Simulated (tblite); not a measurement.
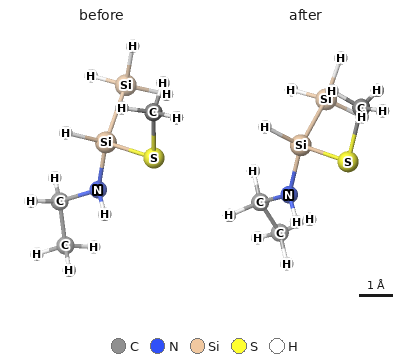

The structure of C3H13NSSi2 before (left) and after (right) a relaxation, at one scale.

The picture is a ball-and-stick view, seen from a free direction.

Method: GFN2-xTB geometry optimisation, gas phase in tblite. 

> What changed between the two?

An H atom moves most after the best rigid fit: 0.93 Å. Largest moves by element: H 0.93 Å, N 0.65 Å, C 0.57 Å, S 0.50 Å, Si 0.46 Å. Near-neighbour distances that change, for instance: C–N 1.473 → 1.440 Å, S–Si 2.136 → 2.160 Å, H–Si 1.487 → 1.467 Å, H–N 1.024 → 1.008 Å. Among the angles between lasting bonds that change: Si–N–H 108.0° → 120.5°, N–Si–H 107.2° → 113.3°, Si–S–C 103.9° → 98.4°. The energy falls by 0.259 eV in 155 geometry steps.

Timing: the GFN2-xTB geometry optimisation behind this (20 atoms in its input) took 2.6 s (wall time) on one thread of Arm Neoverse N1, with a peak memory of 0.18 GiB. The host was shared with other jobs.
